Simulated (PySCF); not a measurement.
# Frequency calculation of ZrF2

ZrF2, multiplicity 3, computed with UKS-based PBE0, Zr def2-TZVP with ECP28, F def2-TZVP; non-relativistic Hamiltonian with a scalar-relativistic core potential; density fitting (PySCF 2.14.0).

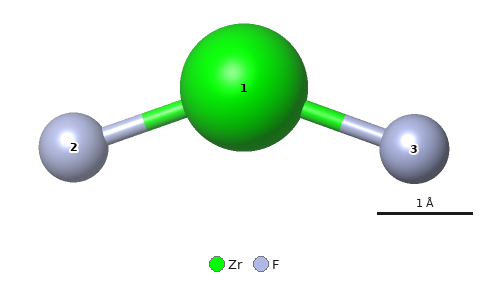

The structure (ball-and-stick view, seen on its broad side; atoms are numbered from 1 in the order of the input). Sticks mark near contacts. Bond lengths as drawn: F–Zr 1.92 Å.

Input file
```python
from pyscf import gto, scf, dft
mol = gto.M(atom='''
Zr    -0.025832    -0.186653     0.000000
F      0.061736     0.446090     1.805334
F      0.061736     0.446090    -1.805334''',
    basis={'Zr': 'def2-TZVP', 'F': 'def2-TZVP'},
    ecp={'Zr': 'def2-TZVP'},
    charge=0, spin=2)
mf = dft.UKS(mol, xc='PBE0')
mf.grids.atom_grid = (75, 302)
aux = {'Zr': 'def2-universal-JKFIT', 'F': 'def2-universal-JKFIT'}
mf = mf.density_fit(auxbasis=aux)
mf.conv_tol = 1e-09
mf.diis_space = 10
mf.max_cycle = 60
mf.verbose = 4
mf.kernel()
```

The script is an equivalent of the set-up of the self-consistent field. The run itself was carried out by a driver, which started from the orbitals of the step before it where there was one and computed the further properties.

Command:
```bash
OMP_NUM_THREADS=4 python axn.py task.json out
```

The program's output
```
init E= -246.714128524218
  alpha nocc = 16  HOMO = -0.197879019036093  LUMO = -0.0415554911514725
  beta  nocc = 14  HOMO = -0.413781726421657  LUMO = -0.0845496234926921
  HOMO = -0.197879019036  LUMO = -0.0845496234927  gap/eV = 3.08385
cycle= 1 E= -246.714128524217  delta_E= 6.82e-13  |g|= 4.54e-07  |ddm|= 1.3e-06
  alpha nocc = 16  HOMO = -0.197879170823352  LUMO = -0.041555692707218
  beta  nocc = 14  HOMO = -0.413781656722613  LUMO = -0.0845497407261097
  HOMO = -0.197879170823  LUMO = -0.0845497407261  gap/eV = 3.08385
Extra cycle  E= -246.714128524216  delta_E= 1.14e-12  |g|= 7.83e-07  |ddm|= 1.13e-06
converged SCF energy = -246.714128524216  <S^2> = 2.0025625  2S+1 = 3.0017078
```

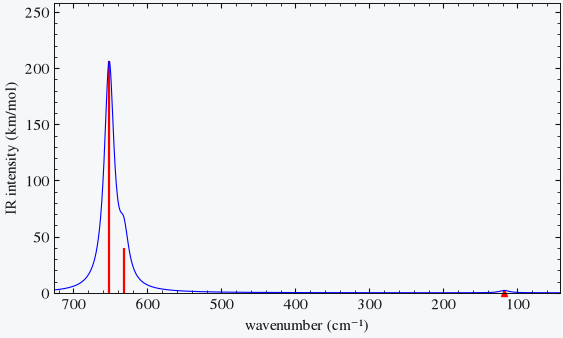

Harmonic infrared spectrum, unscaled: sticks (degenerate modes added up, dark ones marked on the axis) with a Lorentzian envelope of 16 cm⁻¹ full width, scaled to the tallest stick. 3 modes from 118 to 652 cm⁻¹, none imaginary. The strongest line is at 652 cm⁻¹ (206 km/mol). All modes, in cm⁻¹ (km/mol): 118 (2.1), 632 (40), 652 (206).

Results in brief

- outcome: converged
- total energy: −246.714129 hartree
- ⟨S²⟩: 2.003
- zero-point energy: 0.003192 hartree
- dipole moment: 1.05 D
- wavenumbers, lowest and highest: 118 and 652 cm⁻¹
- hardware: 4 threads of AMD EPYC (Zen 3), 32 GiB of memory available, shared host
- wall time: 40 s (CPU time 2.7 min)
- peak memory: 1 GiB
